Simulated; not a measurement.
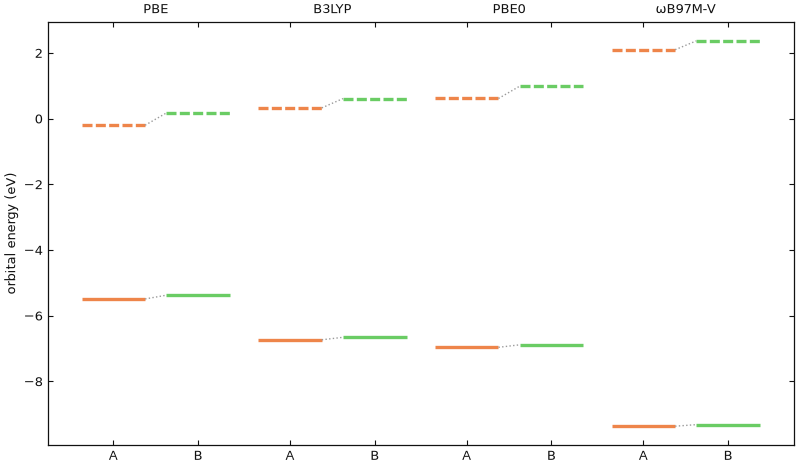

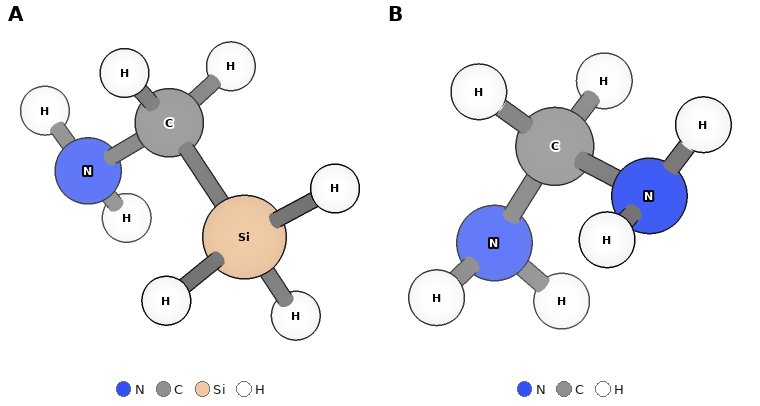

One change: A, CH₇NSi (SMILES NC[SiH3]), becomes B, CH₆N₂ (SMILES NCN). SiH₃ on C is replaced by NH₂. HOMO (solid) and LUMO (dashed) computed in def2-TZVPP at PBE0-D4/def2-TZVP geometries, both minima by their frequencies, gas phase. Empty levels above zero depend strongly on the basis.

Question: What does the change do to HOMO and LUMO?

Answer: PBE: the HOMO rises by 0.11 eV, the LUMO rises by 0.37 eV, and the separation goes from 5.29 to 5.55 eV. B3LYP: the HOMO rises by 0.07 eV, the LUMO rises by 0.28 eV, and the separation goes from 7.06 to 7.27 eV. PBE0: the HOMO rises by 0.08 eV, the LUMO rises by 0.37 eV, and the separation goes from 7.58 to 7.88 eV. ωB97M-V: the HOMO rises by 0.05 eV, the LUMO rises by 0.27 eV, and the separation goes from 11.46 to 11.69 eV.

Question: Do the functionals agree on the effect?

Answer: They agree on the direction for both levels; the HOMO shift lies between 0.05 and 0.11 eV and the LUMO shift between 0.27 and 0.37 eV, while the separations themselves differ by up to 6.2 eV between functionals.
